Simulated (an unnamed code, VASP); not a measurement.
**PtS2 in two plane-wave programs**

One calculation is typed for both programs; each brings its own data sets and cutoff. How far apart do they land? The cell is generated by rule, not measured, and may not be a known phase. The cell is taken from a series of runs on this material, whose earlier steps may have relaxed or scaled it; both programs get it as it stands.

Method: plane waves, with VASP 6.6.1 beside it; relaxation of cell and atoms at PBE, in the unnamed code.

The structure was built from a prototype and need not be the compound's stable phase.

**1. The structure**

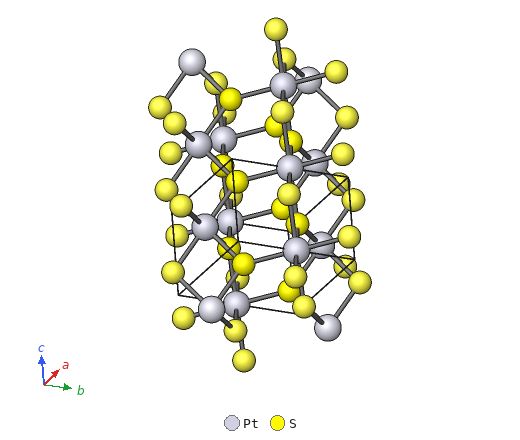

The cell as given, from a free direction (platinum light grey, sulfur yellow). 1×1×2 cells are drawn. Some periodic images of atoms are drawn too.

As a file:

```
Pt S
1.0
     5.44909    0.00000    0.00000
     0.00000    5.44909    0.00000
     0.00000    0.00000    3.80019
Pt S
2 4
Direct
  0.00000 0.50000 0.00000
  0.50000 0.00000 0.50000
  0.34751 0.77541 0.00000
  0.65249 0.22459 0.00000
  0.77541 0.65249 0.50000
  0.22459 0.34751 0.50000
```

**2. VASP: relaxation of cell and atoms, PBE**

The relaxed volume is the usual yardstick between codes: its relative difference is about their pressure difference at one cell divided by the bulk modulus.

Lines of VASP's logs that name or quote its potential files are left out.

Contents of INCAR:

```
SYSTEM = PtS2
PREC = Accurate
ENCUT = 500
EDIFF = 1E-07
NELM = 120
ISMEAR = 1
SIGMA = 0.15
LREAL = .FALSE.
ALGO = Normal
GGA = PE
NBANDS = 28
LASPH = .TRUE.
LORBIT = 11
LWAVE = .FALSE.
LCHARG = .FALSE.
ISIF = 3
IBRION = 2
NSW = 80
EDIFFG = -0.005
GGA_COMPAT = .FALSE.
NELMIN = 4
KPAR = 2
```

Contents of POSCAR:

```
PtS2
1.0
    5.4490880000      0.0000000000      0.0000000000
    0.0000000000      5.4490880000      0.0000000000
    0.0000000000      0.0000000000      3.8001870000
Pt S
2 4
Direct
    0.0000000000      0.5000000000      0.0000000000
    0.5000000000      0.0000000000      0.5000001316
    0.3475108128      0.7754101237      0.0000000000
    0.6524891872      0.2245898763      0.0000000000
    0.7754101237      0.6524891872      0.5000001316
    0.2245898763      0.3475108128      0.5000001316
```

Contents of KPOINTS:

```
Automatic mesh
0
Gamma
6 6 8
0 0 0
```

The projector-augmented-wave data sets are Pt and S (PBE family, release 64).

Launch:

```bash
> mpirun -np 2 vasp_std
```

Numbers of over 12 decimals in the logs are rounded to 6 here.

The program printed:

```text
[banner, memory and clock lines left out]
running    2 mpi-ranks, on    1 nodes
 distrk:  each k-point on    1 cores,    2 groups
 distr:  one band on    1 cores,    1 groups

 POSCAR found type information on POSCAR PtS
 POSCAR found :  2 types and       6 ions
 LDA part: xc-table for (Slater+PW92), standard interpolation
 POSCAR, INCAR and KPOINTS ok, starting setup
 FFT: planning ... GRIDC
 FFT: planning ... GRID_SOFT
 FFT: planning ... GRID
 WAVECAR not read
 entering main loop
       N       E                     dE             d eps       ncg     rms          rms(c)
DAV:   1     0.256996456647E+03    0.25700E+03   -0.20422E+04  3080   0.138E+03
DAV:   2    -0.155696441809E+02   -0.27257E+03   -0.26483E+03  3800   0.269E+02
DAV:   3    -0.319337237357E+02   -0.16364E+02   -0.15987E+02  3640   0.663E+01
DAV:   4    -0.323236929534E+02   -0.38997E+00   -0.38886E+00  3860   0.112E+01
DAV:   5    -0.323320636306E+02   -0.83707E-02   -0.83670E-02  3708   0.162E+00    0.245E+01
DAV:   6    -0.299385189171E+02    0.23935E+01   -0.22699E+01  3308   0.366E+01    0.210E+01
DAV:   7    -0.290384251898E+02    0.90009E+00   -0.46302E+00  3236   0.171E+01    0.874E+00
DAV:   8    -0.290146808986E+02    0.23744E-01   -0.40483E-01  3500   0.311E+00    0.277E+00
DAV:   9    -0.290035593120E+02    0.11122E-01   -0.39350E-02  3472   0.155E+00    0.680E-01
DAV:  10    -0.290033360059E+02    0.22331E-03   -0.50424E-03  3432   0.403E-01    0.303E-01
DAV:  11    -0.290033034905E+02    0.32515E-04   -0.91427E-04  3552   0.179E-01    0.641E-02
DAV:  12    -0.290033075949E+02   -0.41043E-05   -0.13206E-04  3416   0.827E-02    0.312E-02
DAV:  13    -0.290033103388E+02   -0.27440E-05   -0.63789E-06  3488   0.185E-02    0.139E-02
DAV:  14    -0.290033108251E+02   -0.48630E-06   -0.23099E-06  3432   0.895E-03    0.435E-03
DAV:  15    -0.290033103890E+02    0.43612E-06   -0.28300E-07  2852   0.283E-03    0.314E-03
DAV:  16    -0.290033103621E+02    0.26938E-07   -0.38228E-08  1724   0.109E-03
   1 F= -.29003310E+02 E0= -.29004037E+02  d E =-.290033E+02
 curvature:   0.00 expect dE= 0.000E+00 dE for cont linesearch  0.000E+00
 trial: gam= 0.00000 g(F)=  0.195E-04 g(S)=  0.132E-02 ort = 0.000E+00 (trialstep = 0.100E+01)
 search vector abs. value=  0.134E-02
 bond charge predicted
       N       E                     dE             d eps       ncg     rms          rms(c)
DAV:   1    -0.290122989581E+02   -0.89886E-02   -0.18449E-01  3360   0.295E+00    0.657E-01
DAV:   2    -0.290055518484E+02    0.67471E-02   -0.43311E-02  3268   0.167E+00    0.524E-01
DAV:   3    -0.290035745785E+02    0.19773E-02   -0.45538E-03  3200   0.549E-01    0.184E-01
DAV:   4    -0.290031985311E+02    0.37605E-03   -0.20506E-03  3284   0.194E-01    0.788E-02
DAV:   5    -0.290032022674E+02   -0.37363E-05   -0.93537E-05  3456   0.692E-02    0.570E-02
DAV:   6    -0.290032129968E+02   -0.10729E-04   -0.20811E-05  3328   0.300E-02    0.102E-02
DAV:   7    -0.290032141327E+02   -0.11359E-05   -0.12812E-06  3648   0.801E-03    0.460E-03
DAV:   8    -0.290032139572E+02    0.17548E-06   -0.49671E-07  2776   0.427E-03    0.138E-03
DAV:   9    -0.290032137699E+02    0.18729E-06   -0.95645E-08  1668   0.182E-03    0.781E-04
DAV:  10    -0.290032138226E+02   -0.52682E-07   -0.19925E-08  1604   0.872E-04
   2 F= -.29003214E+02 E0= -.29003983E+02  d E =0.965395E-04
 trial-energy change:    0.000097  1 .order    0.000123   -0.001338    0.001585
 step:   0.4715(harm=  0.4578)  dis= 0.00016  next Energy=   -29.003629 (dE=-0.318E-03)
 bond charge predicted
       N       E                     dE             d eps       ncg     rms          rms(c)
DAV:   1    -0.290061929131E+02   -0.29791E-02   -0.51561E-02  3360   0.156E+00    0.347E-01
DAV:   2    -0.290043204562E+02    0.18725E-02   -0.12257E-02  3264   0.888E-01    0.283E-01
DAV:   3    -0.290037499775E+02    0.57048E-03   -0.13041E-03  3184   0.293E-01    0.102E-01
DAV:   4    -0.290036377193E+02    0.11226E-03   -0.58296E-04  3260   0.103E-01    0.420E-02
DAV:   5    -0.290036340150E+02    0.37043E-05   -0.28698E-05  3416   0.384E-02    0.305E-02
DAV:   6    -0.290036297912E+02    0.42237E-05   -0.66188E-06  3328   0.174E-02    0.557E-03
DAV:   7    -0.290036294062E+02    0.38499E-06   -0.36769E-07  2960   0.432E-03    0.247E-03
DAV:   8    -0.290036293585E+02    0.47678E-07   -0.16361E-07  1768   0.243E-03
   3 F= -.29003629E+02 E0= -.29004376E+02  d E =-.318996E-03
 curvature:  -0.23 expect dE=-0.135E-05 dE for cont linesearch -0.264E-06
 trial: gam= 0.00000 g(F)=  0.254E-05 g(S)=  0.337E-05 ort =-0.393E-04 (trialstep = 0.894E+00)
 search vector abs. value=  0.591E-05
 reached required accuracy - stopping structural energy minimisation
```

From OUTCAR (step 2):

```text
ion  position               nearest neighbor table
   1  0.000  0.500  0.000-   5 2.41   6 2.41   5 2.41   6 2.41   3 2.42   4 2.42
   2  0.500  0.000  0.500-   3 2.41   4 2.41   3 2.41   4 2.41   5 2.42   6 2.42
   3  0.348  0.775  0.000-   2 2.41   2 2.41   1 2.42
   4  0.652  0.225  0.000-   2 2.41   2 2.41   1 2.42
   5  0.775  0.652  0.500-   1 2.41   1 2.41   2 2.42
   6  0.225  0.348  0.500-   1 2.41   1 2.41   2 2.42

  LATTYP: Found a simple tetragonal cell.
 ALAT       =     5.4490880000
 C/A-ratio  =     0.6973987207

 Subroutine GETGRP returns: Found  8 space group operations
 (whereof  4 operations were pure point group operations)

The static configuration has the point symmetry C_2h.
 The point group associated with its full space group is C_4h.

 Found     55 irreducible k-points:

   k-points           NKPTS =     55   k-points in BZ     NKDIM =     55   number of bands    NBANDS=     28

   dimension x,y,z NGX =    40 NGY =   40 NGZ =   28
   dimension x,y,z NGXF=    80 NGYF=   80 NGZF=   56

   ENCUT  =  500.0 eV  36.75 Ry    6.06 a.u.   9.93  9.93  6.93*2*pi/ulx,y,z

   NELECT =      44.0000    total number of electrons

 k-points in reciprocal lattice and weights: Automatic mesh
   0.00000000  0.00000000  0.00000000       0.003
   0.16666667  0.00000000  0.00000000       0.014
   0.33333333  0.00000000  0.00000000       0.014
   0.50000000  0.00000000  0.00000000       0.007
   0.16666667  0.16666667  0.00000000       0.014
   0.33333333  0.16666667  0.00000000       0.014
  -0.33333333  0.16666667  0.00000000       0.014
   0.50000000  0.16666667  0.00000000       0.014
   0.33333333  0.33333333  0.00000000       0.014
[...]
0.50000000  0.33333333  0.50000000       0.014
   0.50000000  0.50000000  0.50000000       0.003

 average (electrostatic) potential at core
       1 -68.7995       2 -68.7995       3 -85.8088       4 -85.8088       5 -85.8088
       6 -85.8088

 E-fermi :   6.2082

 k-point     1 :       0.0000    0.0000    0.0000
  band No.  band energies     occupation
    ...
     18       4.4004      2.00000
     19       5.0656      2.00000
     20       5.1948      2.00000
     21       6.0837      1.99466
     22       6.0837      1.99466
     23       6.6262     -0.00059
     24       8.6785     -0.00000
     25       8.6785     -0.00000
     26       8.9883     -0.00000
     27      10.6685      0.00000
    ...

 k-point     2 :       0.1667    0.0000    0.0000
  band No.  band energies     occupation
    ...
     17       3.4539      2.00000
     18       4.4321      2.00000
     19       5.0096      2.00000
     20       5.2124      2.00000
     21       5.7020      2.00002
     22       6.2556      0.49365
     23       6.6708     -0.00012
     24       8.5000     -0.00000
     25       8.6152     -0.00000
     26       9.0493     -0.00000
    ...

 k-point     3 :       0.3333    0.0000    0.0000
  band No.  band energies     occupation
    ...
     18       4.6568      2.00000
     19       4.7474      2.00000
     20       5.0762      2.00000
     21       5.2226      2.00000
     22       6.0332      2.06979
     23       7.4106     -0.00000
     24       8.2766     -0.00000
     25       8.4548     -0.00000
     26       8.9244     -0.00000
     27      10.8206      0.00000
    ...

  Total       -0.0034759     -0.0034759      0.0198699      0.0000003      0.0000000      0.0000000
  in kB       -0.0494827     -0.0494827      0.2828675      0.0000044      0.0000000      0.0000000
  external PRESSURE =       0.0613007 kB  Pullay stress =       0.0000000 kB

  energy-cutoff  :      500.00
  volume of cell :      112.54
      direct lattice vectors                 reciprocal lattice vectors
     5.445071211 -0.000000006  0.000000000     0.183652327 -0.000000000  0.000000000
     0.000000006  5.445071211  0.000000000     0.000000000  0.183652327  0.000000000
     0.000000000  0.000000000  3.795903907     0.000000000  0.000000000  0.263441864

 POSITION                                       TOTAL-FORCE (eV/Angst)
 -----------------------------------------------------------------------------------
      0.00000      2.72254      0.00000        -0.000000      0.000000      0.000000
      2.72254     -0.00000      1.89795        -0.000000      0.000000      0.000000
      1.89238      4.22232      0.00000         0.001384     -0.003351      0.000000
      3.55269      1.22275      0.00000        -0.001384      0.003351      0.000000
      4.22232      3.55269      1.89795        -0.003351     -0.001384      0.000000
      1.22275      1.89238      1.89795         0.003351      0.001384      0.000000
 -----------------------------------------------------------------------------------
    total drift:                               -0.000000      0.000000     -0.000589

  FREE ENERGIE OF THE ION-ELECTRON SYSTEM (eV)
  ---------------------------------------------------
  free  energy   TOTEN  =       -29.0036293585 eV

  energy  without entropy=      -29.0058698159  energy(sigma->0) =      -29.00437618

 reached required accuracy - stopping structural energy minimisation

 total charge
# of ion       s       p       d       tot
------------------------------------------
    1        0.655   0.697   7.970   9.323
    2        0.655   0.697   7.970   9.323
    3        1.366   2.248   0.000   3.614
    4        1.366   2.248   0.000   3.614
    5        1.366   2.248   0.000   3.614
    6        1.366   2.248   0.000   3.614
--------------------------------------------------
tot          6.774  10.388  15.940  33.102

[... 3 further parts left out ...]
```

(Continued in part 2 of 3.)

[Lines on the potential files, build, host, timing and source positions are cut from VASP's logs without a mark.]

[Logs are printed without paths, hosts, clocks, repeated set-up lines and the standing remarks that a program may print on its own settings, such as how far it seeks lower states.]

[Hosts, paths, dates, database ids (printed as entryN), source tags and the programs' standing remarks are cut or masked in the printed files.]
